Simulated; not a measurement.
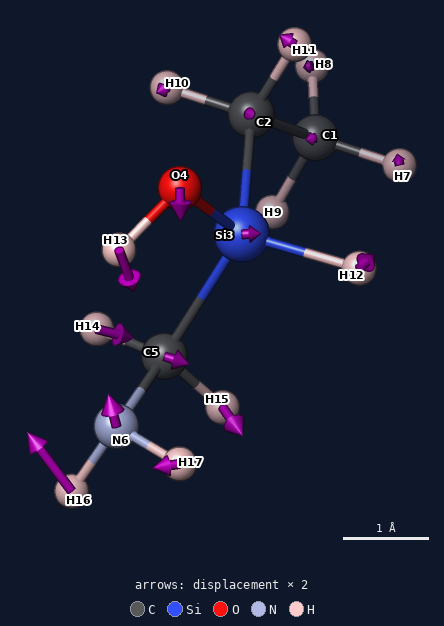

This is a relaxation of C₃H₁₁NOSi. The starting structure is drawn; purple arrows show the displacements, magnified 2 times. The two geometries are superimposed by the best rigid fit.

The picture is a ball-and-stick view, seen from a free direction.

The run prepares the start of a later molecular dynamics calculation, from a guessed geometry.

Method: RKS BHLYP-D4/STO-3G.

Input file:
```yaml
crystal:
  periodic: [false, false, false]
  atoms:
    - { symbol: C, position_ang: [0.4658, -2.3877, -0.4659] }
    - { symbol: C, position_ang: [1.2304, -1.061, -0.5199] }
    - { symbol: Si, position_ang: [0.5384, 0.3573, 0.5093] }
    - { symbol: O, position_ang: [1.633, 1.7139, 0.4719] }
    - { symbol: C, position_ang: [-1.1701, 0.8373, -0.064] }
    - { symbol: "N", position_ang: [-1.4504, 2.253, 0.3329] }
    - { symbol: H, position_ang: [0.3748, -2.7378, 0.5449] }
    - { symbol: H, position_ang: [0.9245, -3.0904, -1.1125] }
    - { symbol: H, position_ang: [-0.5972, -2.1651, -0.8057] }
    - { symbol: H, position_ang: [1.3095, -0.718, -1.5353] }
    - { symbol: H, position_ang: [2.2448, -1.2802, -0.1668] }
    - { symbol: H, position_ang: [0.5134, -0.0668, 1.9576] }
    - { symbol: H, position_ang: [1.017, 2.5499, 0.2744] }
    - { symbol: H, position_ang: [-1.2522, 0.772, -1.1188] }
    - { symbol: H, position_ang: [-1.9202, 0.1581, 0.3929] }
    - { symbol: H, position_ang: [-2.3628, 2.5349, -0.0059] }
    - { symbol: H, position_ang: [-1.5177, 2.3303, 1.351] }
basis:
  gaussian: { orbitals: STO-3G }
hamiltonian:
  xc: { name: BHLYP }
  dispersion: d4
relax:
  f_tol: 0.02
  max_steps: 40
scf:
  lower_state_search: "off"
```

Command:
```bash
dft run input.yaml --threads 1 --pin off --max-ram 2048MiB --backend cpu --events-out ev --progress --plain --runs-dir out
```

**Atoms of which element are displaced furthest, and by how much?**

Hydrogen: up to 0.45 Å, against 0.22 Å for nitrogen.

**Describe the change and its energy.**

The atom that moves furthest after the best rigid fit is H16 (0.45 Å). By element the largest moves are H 0.45 Å, N 0.22 Å, O 0.21 Å, C 0.16 Å, Si 0.12 Å. Near-neighbour distances that change, for instance: Si3–H12 1.509 → 1.437 Å, Si3–O4 1.744 → 1.689 Å, O4–H13 1.057 → 1.010 Å, C1–H9 1.138 → 1.092 Å. Among the angles between lasting bonds that change: O4–Si3–C5 111.6° → 104.2°, O4–Si3–H12 104.5° → 111.4°, H7–C1–H8 113.3° → 107.8°. The energy falls by 49.1 kJ/mol in 10 accepted moves (11 points after the start). Largest force component: 3.1 eV/Å at the start, 0.015 eV/Å at the end. The line search rejected the trial step at point 4 of the run, counted from 0. The run took 42 s on 1 thread of Arm Neoverse V1 (shared host), peak memory 0.14 GiB.

Limits of the set-up: STO-3G is a minimal basis, so the numbers are rough.
